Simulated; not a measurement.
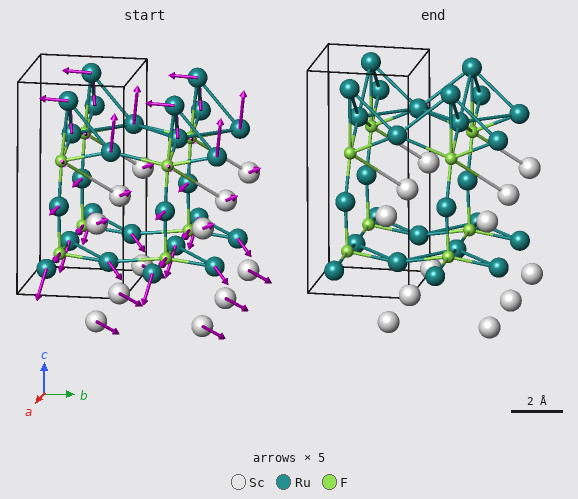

The structure of crystalline ScRu3F (a generated structure, set up in P1) (coarse preliminary run) before (left) and after (right) a relaxation, at one scale. The purple arrows give the displacements (the part carried along by the change of the cell is left out), 5 times their true length.

The picture is a ball-and-stick view of the cell of the calculation, repeated 2 × 2 × 1 with one cell outlined, seen slightly off an axis.

All numbers below come from DFT PBE, scalar-relativistic, plane waves, PAW.

The input:
```yaml
crystal:
  lattice:
    - [-0.0372700635, 4.1702891935, -0.0918812968]
    - [0.0067234507, -0.0918812968, 4.2300578348]
    - [8.6000956229, -0.0745401271, 0.0134469013]
  atoms:
    - { symbol: Sc, position: [0.0074618878, 0.9668648583, 0.4869162713] }
    - { symbol: Sc, position: [0.0086091248, 0.9645190715, 0.026631036] }
    - { symbol: Ru, position: [0.4670713842, 0.9623962767, 0.2360415905] }
    - { symbol: Ru, position: [0.5111462255, 0.9888686899, 0.7607159313] }
    - { symbol: Ru, position: [0.4620236805, 0.575940634, -0.0142486283] }
    - { symbol: Ru, position: [0.5154372298, 0.5027492886, 0.4931686634] }
    - { symbol: Ru, position: [0.0038266506, 0.4929582839, 0.2631359762] }
    - { symbol: Ru, position: [0.0302492795, 0.5160834999, 0.7734665337] }
    - { symbol: F, position: [0.5232730681, 0.5138322228, 0.2718123394] }
    - { symbol: F, position: [0.4709014692, 0.5157871745, 0.7023602865] }
basis:
  ecutwfc: 420
kpoints:
  mp_grid: { grid: [6, 6, 4] }
hamiltonian:
  xc: pbe
scf:
  occupations: { method: gaussian, width: 0.2 }
  lower_state_search: "off"
output:
  forces: true
  stress: true
  eigenvalues: true
relax:
  adjacent_minimum: "off"
  f_tol: 0.025
  max_steps: 60
  cell: { stress_tol: 0.25 }
```

Run as
```bash
dft run input.yaml --threads 1 --pin off --max-ram 2048MiB --backend cpu --events-out ev --progress --plain --runs-dir out
```

### Summarise the run.

The run was cut off at its time limit before the relaxation converged, so the last structure is only a point on the way. Ru8 moves most relative to the cell: 0.34 Å along [−3 −1 2]. By element the largest moves are Ru 0.34 Å, Sc 0.22 Å, F 0.21 Å. The volume changes by −0.3 %, with a 4.171 → 4.144 Å (−0.7 %), b 4.231 → 4.037 Å (−4.6 %), c 8.600 → 9.040 Å (+5.1 %), α 89.8° → 90.4°, β 91.0° → 89.8°, γ 92.5° → 90.7°. Some distances before and after: Sc2–Ru5 3.535 → 3.037 Å, Ru4–Ru5 3.170 → 2.712 Å, Sc2–Ru8 3.186 → 2.768 Å, Ru3–Ru7 3.038 → 2.697 Å. Bond angles that change, for instance: Ru4–F10–Ru4 152.0° → 126.7°, F10–Ru4–F10 152.0° → 126.7°, F10–Ru8–F10 147.0° → 128.4°. The space group stays P1 (No. 1). Over 2 geometry steps the energy falls by 255 meV per atom. Largest force component: 2.4 eV/Å at the start, 0.88 eV/Å at the end. Pressure: 7.21 GPa at the start and 2.35 GPa at the end.

The PBE cell relaxation behind this (10 atoms in its input) was stopped at its time limit after 6.6 min of wall time on one thread of Arm Neoverse V1, with a peak memory of 0.86 GiB. The host was shared, so the time is rough. The program was a development build.
